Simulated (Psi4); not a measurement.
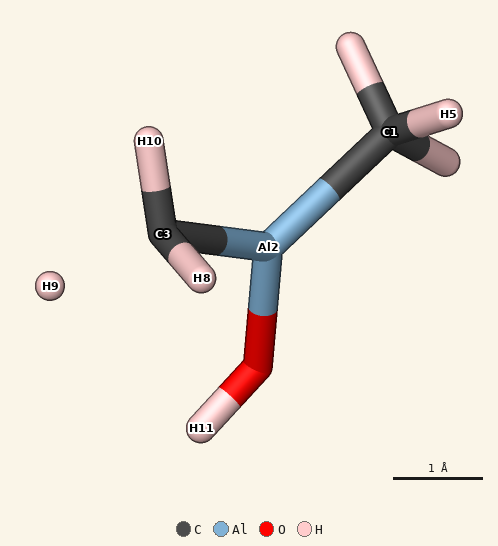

Figure 1. The structure as given in the input (stick view, seen at a tilt; atoms are numbered from 1 in the order of the input). Sticks mark near contacts.

Run report: C2H7AlO, single-point calculation

- system: C2H7AlO
- method: PBE0/def2-TZVP, RKS, dispersion D4 (Psi4 1.11)

The input (calc.inp)
```
memory 1600 MB

molecule mol {
  C      0.31363784     3.28046062    -2.29467932
  Al    -0.08981868    -0.03789846    -0.76570191
  C      1.35941228    -1.00524926     2.48916237
  O     -1.80285541    -2.16875364    -2.46985693
  H      2.30484226     3.83509523    -2.38784281
  H     -0.64464227     4.73554973    -1.17690631
  H     -0.46039398     3.34565617    -4.20708215
  H      3.23572135    -1.84220896     2.22724633
  H     -0.13001316    -2.82532953     3.78795602
  H      1.60413182     0.62407260     3.73713750
  H     -2.12921112    -3.84985400    -1.89745888
  units au
  symmetry c1
}

set reference rks

e_tot = energy("pbe0-d4/def2-TZVP")
```

Machine: 1 thread of Intel Xeon @ 2.50GHz (Skylake/Cascade Lake), 96 GiB of memory available, shared host.

Launch command:
```bash
psi4 -i calc.inp -o calc.out -n 1
```

The program's output
```
Psi4 1.11 release

   => Loading Basis Set <=

    Name: DEF2-TZVP
    Role: ORBITAL
    Keyword: BASIS

   => PBE0-D4(BJ,EEQ)ATM: Empirical Dispersion <=

        a1 =       0.400856
        a2 =       5.029288
       alp =      16.000000
        s6 =       1.000000
        s8 =       1.200655
        s9 =       1.000000
        ga =       3.000000
        gc =       2.000000
        wf =       6.000000

         ---------------------------------------------------------
                                   SCF
                              RKS Reference
                        1 Threads,   1525 MiB Core
         ---------------------------------------------------------

  ==> Geometry <==

    Molecular point group: c1
    Full point group: C1

    Geometry (in Bohr), charge = 0, multiplicity = 1:

       Center              X                  Y                   Z               Mass
    ------------   -----------------  -----------------  -----------------  -----------------
         C            0.413235622266     3.339281615398    -1.514637283607    12.000000000000
         AL           0.009779102266     0.020922535398     0.014340126393    26.981538530000
         C            1.459010062266    -0.946428264602     3.269204406393    12.000000000000
         O           -1.703257627734    -2.109932644602    -1.689814893607    15.994914619570
         H            2.404440042266     3.893916225398    -1.607800773607     1.007825032230
         H           -0.545044487734     4.794370725398    -0.396864273607     1.007825032230
         H           -0.360796197734     3.404477165398    -3.427040113607     1.007825032230
         H            3.335319132266    -1.783387964602     3.007288366393     1.007825032230
         H           -0.030415377734    -2.766508534602     4.567998056393     1.007825032230
         H            1.703729602266     0.682893595398     4.517179536393     1.007825032230
         H           -2.029613337734    -3.791033004602    -1.117416843607     1.007825032230

  Running in c1 symmetry.

  Rotational constants: A =      0.19912  B =      0.16370  C =      0.09310 [cm^-1]
  Rotational constants: A =   5969.58511  B =   4907.46577  C =   2791.00967 [MHz]
  Nuclear repulsion =  153.521631327447892

  Charge       = 0
  Multiplicity = 1
  Electrons    = 40
  Nalpha       = 20
  Nbeta        = 20

  ==> Algorithm <==

  SCF Algorithm Type is DF.
  DIIS enabled.
  MOM disabled.
  Fractional occupation disabled.
  Guess Type is SAD.
  Energy threshold   = 1.00e-06
  Density threshold  = 1.00e-06
  Integral threshold = 1.00e-12

  ==> Primary Basis <==

  Basis Set: DEF2-TZVP
    Blend: DEF2-TZVP
    Number of shells: 74
    Number of basis functions: 172
    Number of Cartesian functions: 192
    Spherical Harmonics?: true
    Max angular momentum: 3

  ==> DFT Potential <==

   => LibXC <=

    Version 7.1.2

   => Composite Functional: PBE0-D4BJEEQATM <=

    PBE0-d4bjeeqatm Hyb-GGA Exchange-Correlation Functional

    Deriv               =              1
    GGA                 =           TRUE
    Meta                =          FALSE

    Exchange Hybrid     =           TRUE
    MP2 Hybrid          =          FALSE

   => Exchange Functionals <=

    0.7500   Perdew, Burke & Ernzerhof

   => Exact (HF) Exchange <=

    0.2500               HF

   => Correlation Functionals <=

    1.0000   Perdew, Burke & Ernzerhof

   => LibXC Density Thresholds  <==

    XC_HYB_GGA_XC_PBEH:  1.00E-15

   => Molecular Quadrature <=

    Radial Scheme          =       TREUTLER
    Pruning Scheme         =           NONE
    Nuclear Scheme         =       TREUTLER

    Blocking Scheme        =         OCTREE
    BS radius alpha        =              1
    Pruning alpha          =              1
    Radial Points          =             75
    Spherical Points       =            302
    Total Points           =         238272
    Total Blocks           =           1829
    Max Points             =            256
    Max Functions          =            168
    Weights Tolerance      =       1.00E-15

   => Loading Basis Set <=

    Name: (DEF2-TZVP AUX)
    Role: JKFIT
    Keyword: DF_BASIS_SCF

  ==> Integral Setup <==

  DFHelper Memory: AOs need 0.110 GiB; user supplied 0.301 GiB.
  SCF_SUBTYPE=INCORE selected. In-core MEM_DF algorithm will be used.
  Using in-core AOs.

  ==> MemDFJK: Density-Fitted J/K Matrices <==

    J tasked:                   Yes
    K tasked:                   Yes
    wK tasked:                   No
    Memory [MiB]:               307
    Algorithm:                 Core
    Schwarz Cutoff:           1E-12
    Mask sparsity (%):       3.2720
    Fitting Condition:        1E-10

   => Auxiliary Basis Set <=

  Basis Set: (DEF2-TZVP AUX)
    Blend: DEF2-UNIVERSAL-JKFIT
    Number of shells: 155
    Number of basis functions: 481
    Number of Cartesian functions: 566
    Spherical Harmonics?: true
    Max angular momentum: 4

  Cached 100.0% of DFT collocation blocks in 0.817 [GiB].

  Minimum eigenvalue in the overlap matrix is 1.6360870793E-03.
  Reciprocal condition number of the overlap matrix is 2.3154231983E-04.
    Using symmetric orthogonalization.

  ==> Pre-Iterations <==

  SCF Guess: Superposition of Atomic Densities via on-the-fly atomic UHF (no occupation information).

   -------------------------
    Irrep   Nso     Nmo
   -------------------------
     A        172     172
   -------------------------
    Total     172     172
   -------------------------

  ==> Iterations <==

                           Total Energy        Delta E     RMS |[F,P]|

   @DF-RKS iter SAD:  -396.78479918987279   -3.96785e+02   0.00000e+00
   @DF-RKS iter   1:  -397.19370191338129   -4.08903e-01   7.28362e-03 DIIS/ADIIS
   @DF-RKS iter   2:  -396.59665539089400    5.97047e-01   9.38521e-03 DIIS/ADIIS
   @DF-RKS iter   3:  -397.86365969829620   -1.26700e+00   1.63907e-03 DIIS/ADIIS
   @DF-RKS iter   4:  -397.88813660154949   -2.44769e-02   6.37829e-04 DIIS/ADIIS
   @DF-RKS iter   5:  -397.89369386543768   -5.55726e-03   8.10168e-05 DIIS
   @DF-RKS iter   6:  -397.89376514089946   -7.12755e-05   3.49133e-05 DIIS
   @DF-RKS iter   7:  -397.89378335751610   -1.82166e-05   7.96699e-06 DIIS
   @DF-RKS iter   8:  -397.89378418969483   -8.32179e-07   9.83122e-07 DIIS
  Energy and wave function converged.

  ==> Post-Iterations <==

   Electrons on quadrature grid:
      Ntotal   =   39.9999979707 ; deviation = -2.029e-06

    Orbital Energies [Eh]
    ---------------------

    Doubly Occupied:

       1A    -56.118329     2A    -19.176362     3A    -10.221911
       4A    -10.189583     5A     -4.151483     6A     -2.686619
       7A     -2.679419     8A     -2.677483     9A     -0.986904
      10A     -0.695363    11A     -0.677849    12A     -0.502702
      13A     -0.409432    14A     -0.401820    15A     -0.399755
      16A     -0.379021    17A     -0.356593    18A     -0.326992
      19A     -0.326244    20A     -0.282194

    Virtual:

      21A     -0.004066    22A      0.005104    23A      0.039744
      24A      0.055073    25A      0.081445    26A      0.102986
      27A      0.115200    28A      0.124815    29A      0.134595
      30A      0.148755    31A      0.179204    32A      0.192421
      33A      0.203609    34A      0.211734    35A      0.238031
      36A      0.242435    37A      0.254794    38A      0.264753
      39A      0.273422    40A      0.290882    41A      0.300230
      42A      0.327622    43A      0.344864    44A      0.367123
      45A      0.381453    46A      0.424417    47A      0.448657
      48A      0.466319    49A      0.473014    50A      0.480164
      51A      0.492849    52A      0.525674    53A      0.551763
      54A      0.556608    55A      0.584920    56A      0.606794
      57A      0.658469    58A      0.683755    59A      0.706276
      60A      0.748956    61A      0.757546    62A      0.774739
      63A      0.791748    64A      0.802764    65A      0.807565
      66A      0.824477    67A      0.839745    68A      0.878289
      69A      0.899070    70A      0.925834    71A      0.979601
      72A      0.999327    73A      1.011905    74A      1.048335
      75A      1.113090    76A      1.146074    77A      1.153307
      78A      1.180997    79A      1.182212    80A      1.240689
      81A      1.299255    82A      1.403688    83A      1.478511
      84A      1.504295    85A      1.521501    86A      1.555980
      87A      1.565218    88A      1.578438    89A      1.606811
      90A      1.631282    91A      1.635040    92A      1.737878
      93A      1.791184    94A      1.839075    95A      1.864886
      96A      1.896240    97A      1.905237    98A      1.951318
      99A      1.982454   100A      1.995589   101A      2.040735
     102A      2.072785   103A      2.095886   104A      2.133209
     105A      2.158127   106A      2.182993   107A      2.211079
     108A      2.266469   109A      2.287272   110A      2.313029
     111A      2.342732   112A      2.365320   113A      2.398139
     114A      2.410443   115A      2.438527   116A      2.516962
     117A      2.538388   118A      2.580999   119A      2.603328
     120A      2.617144   121A      2.634427   122A      2.710368
     123A      2.740518   124A      2.809803   125A      2.864195
     126A      2.915531   127A      2.959412   128A      3.114071
     129A      3.154450   130A      3.159888   131A      3.198705
     132A      3.214489   133A      3.233573   134A      3.243073
     135A      3.261313   136A      3.272675   137A      3.310372
     138A      3.345024   139A      3.405967   140A      3.449775
     141A      3.502285   142A      3.557496   143A      3.580075
     144A      3.592442   145A      3.631390   146A      3.668928
     147A      3.795699   148A      3.891103   149A      4.238841
     150A      4.277580   151A      4.287693   152A      4.328441
     153A      4.378530   154A      5.167307   155A      5.185254
     156A      5.199318   157A      5.216619   158A      5.463112
     159A      5.513490   160A      6.304523   161A      6.422282
     162A      6.572801   163A      6.595858   164A      6.776155
     165A      7.100341   166A      8.259706   167A      9.289795
     168A      9.694992   169A      9.800952   170A     22.112245
     171A     22.278772   172A     43.553295

    Final Occupation by Irrep:
              A
    DOCC [    20 ]
    NA   [    20 ]
    NB   [    20 ]

  @DF-RKS Final Energy:  -397.89378418969483

   => Energetics <=

    Nuclear Repulsion Energy =            153.5216313274478921
    One-Electron Energy =                -853.7402976196397049
    Two-Electron Energy =                 332.9519475673815236
    DFT Exchange-Correlation Energy =     -30.6216254928333811
    Empirical Dispersion Energy =          -0.0054399720511932
    VV10 Nonlocal Energy =                  0.0000000000000000
    Total Energy =                       -397.8937841896948271

Computation Completed

Properties will be evaluated at   0.000000,   0.000000,   0.000000 [a0]

Properties computed using the SCF density matrix

 Multipole Moments:

 ------------------------------------------------------------------------------------
     Multipole            Electronic (a.u.)      Nuclear  (a.u.)        Total (a.u.)
 ------------------------------------------------------------------------------------

 L = 1.  Multiply by 2.5417464519 to convert [e a0] to [Debye]
 Dipole X            :         -1.9940207            2.2121608            0.2181401
 Dipole Y            :         -2.2930657            2.1843801           -0.1086856
 Dipole Z            :         -2.3600415            2.7386492            0.3786077
 Magnitude           :                                                    0.4502682

 ------------------------------------------------------------------------------------

	total time  =         15 seconds =       0.25 minutes

    Psi4 run time: 0:00:15.01
```

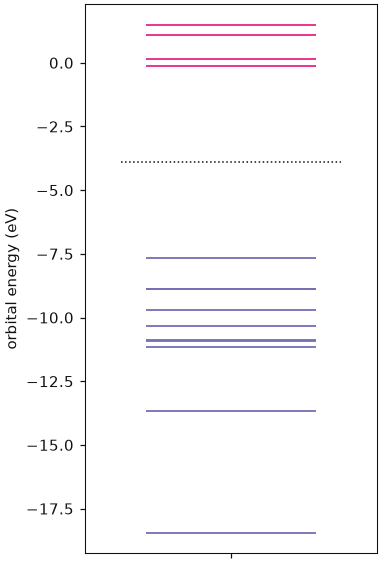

Figure 2. Orbital energies near the frontier; the dotted line parts filled from empty levels, and levels within 0.02 eV of each other stand side by side. Highest filled −7.68 eV, lowest empty −0.11 eV, 7.57 eV apart.

Results in brief

| quantity | value |
| --- | --- |
| outcome | converged |
| total energy | −397.893784 hartree |
| dispersion energy | −0.005440 hartree |
| basis functions | 172 |
| HOMO | −7.68 eV |
| LUMO | −0.11 eV |
| dipole moment | 1.14 D |
| wall time | 17 s |
| peak memory | 1.2 GiB |
